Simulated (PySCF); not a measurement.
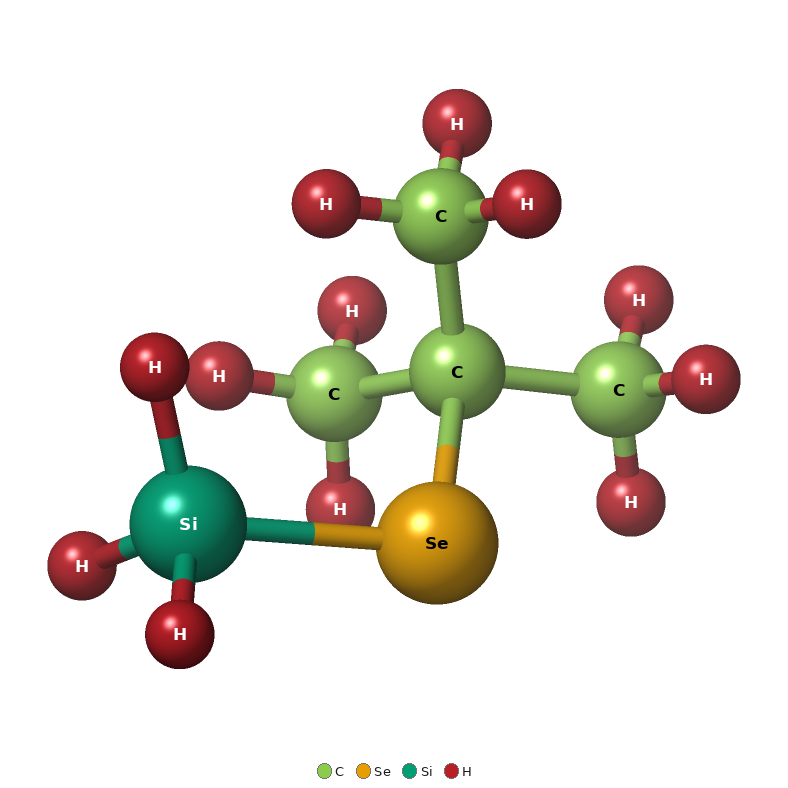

A ball-and-stick model of a molecule.

The geometry was computed by an optimisation with GFN2-xTB. No frequency run is at hand to confirm it as a minimum.

Identify the structure.

It has 18 atoms: 4 carbon, 12 hydrogen, 1 selenium and 1 silicon (C₄H₁₂SeSi). Its SMILES string is `CC(C)(C)[Se][SiH3]`. It has no ring. Among its groups: Si–H bond. Coordination: 4 C tetrahedral; 1 Se bent; 1 Si tetrahedral.

Time and hardware: the TDDFT CAM-B3LYP/def2-SVPD run behind this (18 atoms in its input) took 45 s of wall time on one thread of AMD EPYC 9R45, with a peak memory of 1.1 GiB. The host was shared, so the time is rough.
